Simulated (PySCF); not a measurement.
# One shape, several levels: CHClF2 (SMILES FC(F)Cl)

Wanted: a comparison of 6 runs (HF/STO-3G, B2PLYP/6-311+G**, BHLYP/6-311+G**, CAM-B3LYP/6-311+G**, M06-L/6-311+G**, SVWN5/6-311+G**) of CHClF2. 

Program for the calculation: PySCF 2.14.0.

2 further runs of the same task are left out: 2 set aside as unsound or not needed. Runs told in other sessions of the task aren't counted.

## (1) The system as given

CHClF2 has 5 atoms, charge 0, and is taken as a singlet. SMILES: `FC(F)Cl`. The coordinates come from a PBE0-D4/def2-TZVP relaxation.

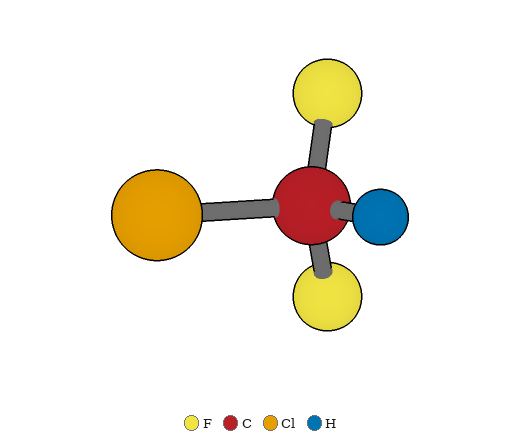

Viewed from a chosen angle; fluorine yellow, carbon red, chlorine amber, hydrogen blue.

## (2) The energy at HF/STO-3G (run 1)

The input, run.py:

```python
from pyscf import gto, scf

mol = gto.M(
    atom='''
F      0.073510    -1.073553     2.309812
C      0.206736     0.044598     0.053479
F      1.595307    -1.409547    -1.468128
Cl    -2.855376     0.394764    -1.210937
H      1.074498     1.904466     0.237728
''',
    basis='sto-3g',
    max_memory=1860,
    verbose=3,
    spin=0,
    unit='bohr',
)

myscf = scf.RHF(mol)
myscf.conv_tol = 1e-10
myscf.kernel()
if not myscf.converged:
    myscf = myscf.newton().run(myscf.mo_coeff, myscf.mo_occ)

e_final = myscf.e_tot
print(f'total energy: {e_final:.8f} hartree')
```

The run is started by

```
$ OMP_NUM_THREADS=1 python run.py
```

The program printed:

```text
converged SCF energy = -688.629256690737
total energy: -688.62925669 hartree
```

Run time: 0.52 s. Hardware: 1 thread of Arm Neoverse V2, shared host; peak memory 0.099 GiB.

## (3) A single-point energy at B2PLYP/6-311+G(d,p) (run 2)

The input, calc.py:

```python
from pyscf import gto, dft, mp

mol = gto.Mole()
mol.atom = [
    ('F', (0.038900, -0.568100, 1.222300)),
    ('C', (0.109400, 0.023600, 0.028300)),
    ('F', (0.844200, -0.745900, -0.776900)),
    ('Cl', (-1.511000, 0.208900, -0.640800)),
    ('H', (0.568600, 1.007800, 0.125800)),
]
mol.max_memory = 1860
mol.basis = '6-311+g**'
mol.verbose = 3
mol.build()

mf = dft.RKS(mol, xc='0.53*HF + 0.47*B88, 0.73*LYP')
mf.grids.level = 5
mf.conv_tol = 1e-10
mf.kernel()
if not mf.converged:
    mf = mf.newton().run(mf.mo_coeff, mf.mo_occ)

pt = mp.MP2(mf, frozen=8).run()
e_final = mf.e_tot + 0.27 * pt.e_corr
print('PT2 part  %.8f' % (0.27 * pt.e_corr))
print('E = %.10f Eh' % e_final)
```

The run is started by

```
$ OMP_NUM_THREADS=1 python calc.py
```

The program printed:

```text
converged SCF energy = -698.129380442497
E(RMP2) = -698.968481468122  E_corr = -0.839101025625176
E(SCS-RMP2) = -698.938869551487  E_corr = -0.809489108989862
PT2 part  -0.22655728
E = -698.3559377194 Eh
```

Wall time 15 s (1 thread of Arm Neoverse V2, shared host); peak memory 0.52 GiB.

Runs 3 to 4 aren't shown in full; the table further down has their settings and results.

## (4) The energy at M06-L/6-311+G(d,p) (run 5)

The input, start.xyz:

```xyz
5

F      0.038900    -0.568100     1.222300
C      0.109400     0.023600     0.028300
F      0.844200    -0.745900    -0.776900
Cl    -1.511000     0.208900    -0.640800
H      0.568600     1.007800     0.125800
```

The input, job.py:

```python
from pyscf import gto, dft

mol = gto.Mole()
mol.atom = 'start.xyz'
mol.max_memory = 1860
mol.basis = '6-311+g**'
mol.charge = 0
mol.spin = 0
mol.verbose = 3
mol.build()

ks = dft.RKS(mol, xc='m06-l')
ks.grids.level = 5
ks.conv_tol = 1e-10
ks.kernel()
if not ks.converged:
    ks = ks.newton().run(ks.mo_coeff, ks.mo_occ)

e_tot = ks.e_tot
print('Final energy', e_tot)
```

The run is started by

```
$ OMP_NUM_THREADS=1 python job.py
```

The program printed:

```text
converged SCF energy = -698.628263640541
Final energy -698.6282636405414
```

It took 29 s on 1 thread of Arm Neoverse V2, shared host; peak memory 0.54 GiB.

## (5) A single-point energy at SVWN5/6-311+G(d,p) (run 6)

The input, calc.py:

```python
from pyscf import gto, dft

mol = gto.M(
    atom=[
    ('F', (0.038900, -0.568100, 1.222300)),
    ('C', (0.109400, 0.023600, 0.028300)),
    ('F', (0.844200, -0.745900, -0.776900)),
    ('Cl', (-1.511000, 0.208900, -0.640800)),
    ('H', (0.568600, 1.007800, 0.125800)),
],
    basis='6-311+g**',
    max_memory=1860,
    verbose=3,
    spin=0,
)

mf = dft.RKS(mol, xc='svwn')
mf.grids.level = 5
mf.conv_tol = 1e-10
mf.kernel()
if not mf.converged:
    mf = mf.newton().run(mf.mo_coeff, mf.mo_occ)

e_tot = mf.e_tot
print('Final energy', e_tot)
```

The run is started by

```
$ OMP_NUM_THREADS=1 python calc.py
```

The program printed:

```text
converged SCF energy = -695.591612783285
Final energy -695.5916127832845
```

Run time: 9.3 s. Hardware: 1 thread of Arm Neoverse V2, shared host; peak memory 0.34 GiB.

## (6) The series

```csv
run,level,frozen core orbitals,integration grid,energy (Eh),dipole moment (D),HOMO energy (eV),LUMO energy (eV),wall time
1,HF/STO-3G,–,–,-688.629257,1.77,-11.18,9.47,0.52 s
2,B2PLYP/6-311+G**,8,5,-698.355938,1.65,-11.04,0.82,15 s
3,BHLYP/6-311+G**,–,5,-698.573398,1.65,-11.09,0.63,14 s
4,CAM-B3LYP/6-311+G**,–,5,-698.625512,1.60,-11.18,0.77,21 s
5,M06-L/6-311+G**,–,5,-698.628264,1.43,-8.46,-0.54,29 s
6,SVWN5/6-311+G**,–,5,-695.591613,1.48,-8.38,-1.13,9.3 s
```

## (7) Results

| quantity | value |
| --- | --- |
| run 6: total energy | -695.59161 Eh |
| run 6: dipole moment | 1.48 D |
| run 6: HOMO energy | -8.38 eV |
| run 6: LUMO energy | -1.13 eV |
| run 6: HOMO–LUMO gap | 7.25 eV |

What this shows: The dipole moment (its size) runs from 1.43 D (M06-L/6-311+G**) to 1.77 D (HF/STO-3G). The two ends differ in method and basis. The HOMO–LUMO gap runs from 7.25 eV (SVWN5/6-311+G**) to 20.65 eV (HF/STO-3G). Totals of different functionals can't be ranked against each other. In run 1 the basis is minimal, so the values are rough. All runs together took 89 s, the longest 29 s.
